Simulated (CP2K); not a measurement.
# PBE/DZVP-MOLOPT-SR-GTH (core potential) run of [NO2]− (nitrite)

What is the energy change on altering one bond length of [NO2]− (nitrite) at PBE/DZVP-MOLOPT-SR-GTH (core potential)? 

The calculation is run with CP2K 2026.2.

**1. The system as given**

[NO2]−: 3 atoms, total charge -1, spin state singlet. SMILES: `O=N[O-]`. The coordinates come from a PBE0-D4/def2-TZVPD relaxation.

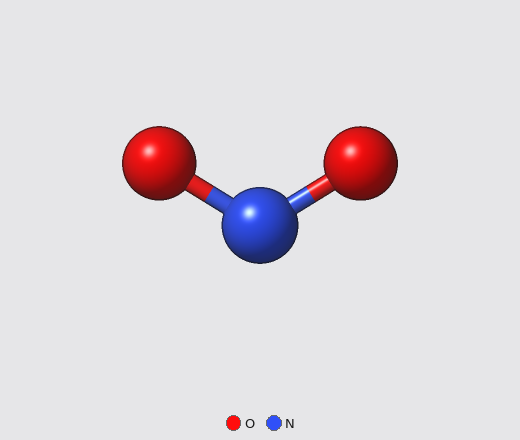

Viewed from a chosen angle; oxygen red, nitrogen blue.

**2. A single-point energy at PBE/DZVP-MOLOPT-SR-GTH (core potential)**

File qs.inp:

```
&FORCE_EVAL
    METHOD Quickstep
    &DFT
        BASIS_SET_FILE_NAME BASIS_MOLOPT
        POTENTIAL_FILE_NAME GTH_POTENTIALS
        CHARGE -1
        MULTIPLICITY 1
        &QS
            METHOD GPW
            EPS_DEFAULT 1.0E-10
        &END QS
        &MGRID
            CUTOFF 400
            REL_CUTOFF 50
            NGRIDS 4
        &END MGRID
        &POISSON
            PERIODIC NONE
            POISSON_SOLVER WAVELET
        &END POISSON
        &SCF
            SCF_GUESS ATOMIC
            EPS_SCF 1.0E-06
            MAX_SCF 40
            &OT ON
                MINIMIZER DIIS
                PRECONDITIONER FULL_ALL
            &END OT
            &OUTER_SCF
                EPS_SCF 1.0E-06
                MAX_SCF 8
            &END OUTER_SCF
        &END SCF
        &XC
            &XC_FUNCTIONAL PBE
            &END XC_FUNCTIONAL
        &END XC
        &PRINT
            &MOMENTS
                PERIODIC F
                REFERENCE COM
                MAX_MOMENT 1
            &END MOMENTS
            &MO_CUBES
                NLUMO 5
                NHOMO -1
                WRITE_CUBE F
            &END MO_CUBES
            &HIRSHFELD OFF
            &END HIRSHFELD
        &END PRINT
    &END DFT
    &SUBSYS
        &CELL
            ABC [angstrom] 11.7 11.7 11.7
            PERIODIC NONE
        &END CELL
        &COORD
            UNIT bohr
            O      0.6100792     1.8758366     0.5435230
            N      0.6155783    -0.4637388     0.2872195
            O     -1.2256575    -1.4121167    -0.8307425
        &END COORD
        &TOPOLOGY
            &CENTER_COORDINATES
            &END CENTER_COORDINATES
        &END TOPOLOGY
        &KIND O
            BASIS_SET DZVP-MOLOPT-SR-GTH-q6
            POTENTIAL GTH-PBE-q6
        &END KIND
        &KIND N
            BASIS_SET DZVP-MOLOPT-SR-GTH-q5
            POTENTIAL GTH-PBE-q5
        &END KIND
    &END SUBSYS
&END FORCE_EVAL
&GLOBAL
    PROJECT_NAME qs
    RUN_TYPE ENERGY
    PRINT_LEVEL MEDIUM
&END GLOBAL
```

The run is started by

```sh
$ OMP_NUM_THREADS=1 cp2k.psmp -i qs.inp > qs.out 2>&1
```

Standard output:

```text
CP2K| version string:                                       CP2K version 2026.2
 CP2K| Input file name                                                    qs.inp

 GLOBAL| Basis set file name                                        BASIS_MOLOPT
 GLOBAL| Potential file name                                      GTH_POTENTIALS
 GLOBAL| Coordinate file name                                      __STD_INPUT__
 GLOBAL| Method name                                                        CP2K
 GLOBAL| Project name                                                         qs
 GLOBAL| Run type                                                         ENERGY
 GLOBAL| FFT library                                                       FFTW3
 GLOBAL| Diagonalization library                                       ScaLAPACK
 GLOBAL| Global print level                                               MEDIUM
 GLOBAL| Total number of message passing processes                             1
 GLOBAL| Number of threads for this process                                    1
 GLOBAL| CPU model name                                                  UNKNOWN

 CELL| Volume [angstrom^3]:                                          1601.613000
 CELL| Vector a [angstrom]:      11.700     0.000     0.000   |a| =    11.700000
 CELL| Vector b [angstrom]:       0.000    11.700     0.000   |b| =    11.700000
 CELL| Vector c [angstrom]:       0.000     0.000    11.700   |c| =    11.700000
 CELL| Angle (b,c), alpha [degree]:                                    90.000000
 CELL| Angle (a,c), beta  [degree]:                                    90.000000
 CELL| Angle (a,b), gamma [degree]:                                    90.000000
 CELL| Numerically orthorhombic:                                             YES
 CELL| Periodicity                                                          NONE

 GENERATE|  Preliminary Number of Bonds generated:                             0
 GENERATE|  Achieved consistency in connectivity generation.

 DFT| Spin restricted Kohn-Sham (RKS) calculation                            RKS
 DFT| Multiplicity                                                             1
 DFT| Number of spin states                                                    1
 DFT| Charge                                                                  -1
 DFT| Self-interaction correction (SIC)                                       NO
 DFT| Cutoffs: density                                              1.000000E-10
 DFT|          gradient                                             1.000000E-10
 DFT|          tau                                                  1.000000E-10
 DFT|          cutoff_smoothing_range                               0.000000E+00
 DFT| XC density smoothing                                                  NONE
 DFT| XC derivatives                                                          PW

 FUNCTIONAL| PBE:

 QS| Method:                                                                 GPW
 QS| Density plane wave grid type                        NON-SPHERICAL FULLSPACE
 QS| Number of grid levels:                                                    4
 QS| Density cutoff [a.u.]:                                                200.0
 QS| Multi grid cutoff [a.u.]: 1) grid level                               200.0
 QS|                           2) grid level                                66.7
 QS|                           3) grid level                                22.2
 QS|                           4) grid level                                 7.4
 QS| Grid level progression factor:                                          3.0
 QS| Relative density cutoff [a.u.]:                                        25.0
 QS| Interaction thresholds: eps_pgf_orb:                                1.0E-05
 QS|                         eps_filter_matrix:                          0.0E+00
 QS|                         eps_core_charge:                            1.0E-12
 QS|                         eps_rho_gspace:                             1.0E-10
 QS|                         eps_rho_rspace:                             1.0E-10
 QS|                         eps_gvg_rspace:                             1.0E-05
 QS|                         eps_ppl:                                    1.0E-02
 QS|                         eps_ppnl:                                   1.0E-07

 ATOMIC KIND INFORMATION

  1. Atomic kind: O                                     Number of atoms:       2

     Orbital Basis Set                                     DZVP-MOLOPT-SR-GTH-q6

       Number of orbital shell sets:                                           1
       Number of orbital shells:                                               5
       Number of primitive Cartesian functions:                                5
       Number of Cartesian basis functions:                                   14
       Number of spherical basis functions:                                   13
       Norm type:                                                              2

       Atomic covalent radius [Angstrom]:                                  0.730

       Atomic van der Waals radius [Angstrom]:                             1.520

     GTH Potential information for                                    GTH-PBE-q6
       Gaussian exponent of the core charge distribution:               8.360253
       Electronic configuration (s p d ...):                               2   4

  2. Atomic kind: N                                     Number of atoms:       1

     Orbital Basis Set                                     DZVP-MOLOPT-SR-GTH-q5

       Number of orbital shell sets:                                           1
       Number of orbital shells:                                               5
       Number of primitive Cartesian functions:                                5
       Number of Cartesian basis functions:                                   14
       Number of spherical basis functions:                                   13
       Norm type:                                                              2

       Atomic covalent radius [Angstrom]:                                  0.750

       Atomic van der Waals radius [Angstrom]:                             1.550

     GTH Potential information for                                    GTH-PBE-q5
       Gaussian exponent of the core charge distribution:               6.208322
       Electronic configuration (s p d ...):                               2   3

 MOLECULE KIND INFORMATION

 All atoms are their own molecule, skipping detailed information

 TOTAL NUMBERS AND MAXIMUM NUMBERS

  Total number of            - Atomic kinds:                                   2
                             - Atoms:                                          3
                             - Shell sets:                                     3
                             - Shells:                                        15
                             - Primitive Cartesian functions:                 15
                             - Cartesian basis functions:                     42
                             - Spherical basis functions:                     39

  Maximum angular momentum of- Orbital basis functions:                        2
                             - Local part of the GTH pseudopotential:          2
                             - Non-local part of the GTH pseudopotential:      0

 MODULE QUICKSTEP: ATOMIC COORDINATES IN ANGSTROM

   Atom Kind Element         X             Y             Z       Z(eff)     Mass
      1    1 O     8      6.334260      6.719955      6.213615   6.0000  15.9994
      2    2 N     7      6.337170      5.481905      6.077985   5.0000  14.0067
      3    1 O     8      5.362830      4.980045      5.486385   6.0000  15.9994

 SCF PARAMETERS         Density guess:                                    ATOMIC
                        --------------------------------------------------------
                        max_scf:                                              40
                        max_scf_history:                                       0
                        max_diis:                                              4
                        --------------------------------------------------------
                        eps_scf:                                        1.00E-06
                        eps_scf_history:                                0.00E+00
                        eps_diis:                                       0.00E+00
                        eps_eigval:                                     1.00E-05
                        --------------------------------------------------------
                        level_shift [a.u.]:                             0.000000
                        --------------------------------------------------------
                        Outer loop SCF in use
                        No variables optimised in outer loop
                        eps_scf                                         1.00E-06
                        max_scf                                                8
                        No outer loop optimization
                        step_size                                       5.00E-01

 PW_GRID| Information for grid number                                          1
 PW_GRID| Cutoff [a.u.]                                                    200.0
 PW_GRID| spherical cutoff:                                                   NO
 PW_GRID|   Bounds   1            -72      71                Points:         144
 PW_GRID|   Bounds   2            -72      71                Points:         144
 PW_GRID|   Bounds   3            -72      71                Points:         144
 PW_GRID| Volume element (a.u.^3)  0.3620E-02     Volume (a.u.^3)     10808.2204
 PW_GRID| Grid span                                                    FULLSPACE
 [... coarser grids ...]

 POISSON| Solver                                                         WAVELET
 POISSON| Wavelet| Scaling function                                           40
 POISSON| Periodicity                                                       NONE

 Extrapolation method: initial_guess

 Atomic guess: The first density matrix is obtained in terms of atomic orbitals
               and electronic configurations assigned to each atomic kind

 [... atomic calculations of the guess ...]

 Re-scaling the density matrix to get the right number of electrons
                  # Electrons              Trace(P)               Scaling factor
                           18                17.000                        1.059

 Number of electrons:                                                         18
 Number of occupied orbitals:                                                  9
 Number of molecular orbitals:                                                 9

 Number of orbital functions:                                                 39
 Number of independent orbital functions:                                     39

 SCF WAVEFUNCTION OPTIMIZATION

  ----------------------------------- OT ---------------------------------------
  Minimizer      : DIIS                : direct inversion
                                         in the iterative subspace
                                         using   7 DIIS vectors
                                         safer DIIS on
  Preconditioner : FULL_ALL            : diagonalization, state selective
  Precond_solver : DEFAULT
  stepsize       :    0.15000000                  energy_gap     :    0.08000000
  eps_taylor     :   0.10000E-15                  max_taylor     :             4
  ----------------------------------- OT ---------------------------------------

  Step     Update method      Time    Convergence         Total energy    Change
  ------------------------------------------------------------------------------
     1 OT DIIS     0.15E+00    2.2     0.25802712       -40.3101812832 -4.03E+01
     2 OT DIIS     0.15E+00    1.9     0.24050253       -40.7205015871 -4.10E-01
     3 OT DIIS     0.15E+00    1.8     0.13327244       -41.7394245075 -1.02E+00
     4 OT DIIS     0.15E+00    1.8     0.14714865       -41.8094957932 -7.01E-02
     5 OT DIIS     0.15E+00    1.8     0.06851576       -41.8939204756 -8.44E-02
     6 OT DIIS     0.15E+00    1.9     0.02773831       -41.9246718082 -3.08E-02
     7 OT DIIS     0.15E+00    1.8     0.01564405       -41.9307929446 -6.12E-03
     8 OT DIIS     0.15E+00    1.8     0.01131687       -41.9320859479 -1.29E-03
     9 OT DIIS     0.15E+00    1.8     0.00448036       -41.9332285709 -1.14E-03
    10 OT DIIS     0.15E+00    1.9     0.00240781       -41.9334217925 -1.93E-04
    11 OT DIIS     0.15E+00    1.9     0.00097531       -41.9334933979 -7.16E-05
    12 OT DIIS     0.15E+00    1.9     0.00130485       -41.9334983774 -4.98E-06
    13 OT DIIS     0.15E+00    1.9     0.00039909       -41.9335116181 -1.32E-05
    14 OT DIIS     0.15E+00    1.9     0.00020059       -41.9335137490 -2.13E-06
    15 OT DIIS     0.15E+00    1.8     0.00013511       -41.9335144348 -6.86E-07
    16 OT DIIS     0.15E+00    1.9     0.00011329       -41.9335145874 -1.53E-07
    17 OT DIIS     0.15E+00    1.9     0.00007254       -41.9335146575 -7.01E-08
    18 OT DIIS     0.15E+00    1.9     0.00003508       -41.9335147070 -4.95E-08
    19 OT DIIS     0.15E+00    1.9     0.00001926       -41.9335147190 -1.19E-08
    20 OT DIIS     0.15E+00    1.9     0.00001265       -41.9335147240 -5.03E-09
    21 OT DIIS     0.15E+00    1.9     0.00001385       -41.9335147247 -6.86E-10
    22 OT DIIS     0.15E+00    1.9     0.00000572       -41.9335147260 -1.35E-09
    23 OT DIIS     0.15E+00    1.9     0.00000263       -41.9335147265 -4.38E-10
    24 OT DIIS     0.15E+00    1.9     0.00000203       -41.9335147266 -1.27E-10
    25 OT DIIS     0.15E+00    1.9     0.00000219       -41.9335147266 -2.39E-11
    26 OT DIIS     0.15E+00    1.9     0.00000091       -41.9335147267 -4.31E-11

  *** SCF run converged in    26 steps ***

  Electronic density on regular grids:        -18.0000000001       -0.0000000001
  Core density on regular grids:               16.9999999996       -0.0000000004
  Total charge density on r-space grids:       -1.0000000005
  Total charge density g-space grids:          -1.0000000005

  Overlap energy of the core charge distribution:               0.00000000849270
  Self energy of the core charge distribution:               -107.90303299774314
  Core Hamiltonian energy:                                     30.97479712639624
  Hartree energy:                                              44.71481751478720
  Exchange-correlation energy:                                 -9.72009637860132

  Total energy:                                               -41.93351472666832

  outer SCF iter =    1 RMS gradient =   0.91E-06 energy =        -41.9335147267
  outer SCF loop converged in   1 iterations or   26 steps

 !-----------------------------------------------------------------------------!
                     Mulliken Population Analysis

 #  Atom  Element  Kind  Atomic population                           Net charge
       1     O        1          6.330058                             -0.330058
       2     N        2          5.339795                             -0.339795
       3     O        1          6.330147                             -0.330147
 # Total charge                             18.000000                 -1.000000

 !-----------------------------------------------------------------------------!

 ELECTRIC/MAGNETIC MOMENTS
  Reference Point [Bohr]             11.33327408     10.84311792     11.18606689
  Charges
    Electronic=    -18.00000000    Core=    17.00000000    Total=    -1.00000000
  Dipoles are based on the traditional operator.
  Dipole moment [Debye]
    X=  0.5754706E-01 Y= -0.4341037E-01 Z=  0.2717813E-01  Total=      0.0770375

  Eigenvalues of the occupied subspace spin            1
 ---------------------------------------------
      -0.80584662     -0.64011206     -0.26666620     -0.15614031
      -0.15323764     -0.13426619      0.00944420      0.04813464
       0.09171695
 Fermi Energy [eV] :    2.495745

  Using OT eigensolver for additional unoccupied orbitals spin            1
  Lowest Eigenvalues of the unoccupied subspace spin            1
 -----------------------------------------------------
 OT| Eigensolver reached convergence in 135 iterations
       0.19924333      0.47907603      0.48192787      0.62303105
       0.63674219

 HOMO - LUMO gap [eV] :    2.925942

 ENERGY| Total FORCE_EVAL ( QS ) energy [hartree]            -41.933514726668321

 MEMORY| Estimated peak process memory [MiB]                                 988

 -------------------------------------------------------------------------------
 ----                             MULTIGRID INFO                            ----
 -------------------------------------------------------------------------------
 count for grid        1:           6453          cutoff [a.u.]          200.00
 count for grid        2:           2272          cutoff [a.u.]           66.67
 count for grid        3:           1278          cutoff [a.u.]           22.22
 count for grid        4:            343          cutoff [a.u.]            7.41
 total gridlevel count  :          10346

 -------------------------------------------------------------------------------
 -                                                                             -
 -                                T I M I N G                                  -
 -                                                                             -
 -------------------------------------------------------------------------------
 SUBROUTINE                       CALLS  ASD         SELF TIME        TOTAL TIME
                                MAXIMUM       AVERAGE  MAXIMUM  AVERAGE  MAXIMUM
 CP2K                                 1  1.0    0.088    0.088   50.316   50.316
 qs_energies                          1  2.0    0.000    0.000   49.687   49.687
 scf_env_do_scf                       1  3.0    0.000    0.000   48.890   48.890
 scf_env_do_scf_inner_loop           26  4.0    0.002    0.002   46.675   46.675
 qs_ks_update_qs_env                 27  5.0    0.000    0.000   43.075   43.075
 rebuild_ks_matrix                   26  6.0    0.000    0.000   43.074   43.074
 qs_ks_build_kohn_sham_matrix        26  7.0    0.003    0.003   43.074   43.074
 fft_wrap_pw1pw2                    500 10.1    0.007    0.007   31.491   31.491
 fft_wrap_pw1pw2_200                341 11.4    2.924    2.924   30.767   30.767
 qs_vxc_create                       26  8.0    0.000    0.000   24.047   24.047
 xc_vxc_pw_create                    26  9.0    0.346    0.346   24.046   24.046
 fft3d_s                            501 12.1   18.534   18.534   18.543   18.543
 xc_pw_derive                       156 11.0    0.001    0.001   15.283   15.283
 pw_poisson_solve                    26  8.0    0.784    0.784   13.490   13.490
 xc_rho_set_and_dset_create          26 10.0    0.229    0.229   12.646   12.646
 -------------------------------------------------------------------------------

 -------------------------------------------------------------------------------
```

Wall time 51 s (1 thread of Arm Neoverse V2, shared host); peak memory 1.1 GiB.

(Continued in part 2 of 2.)
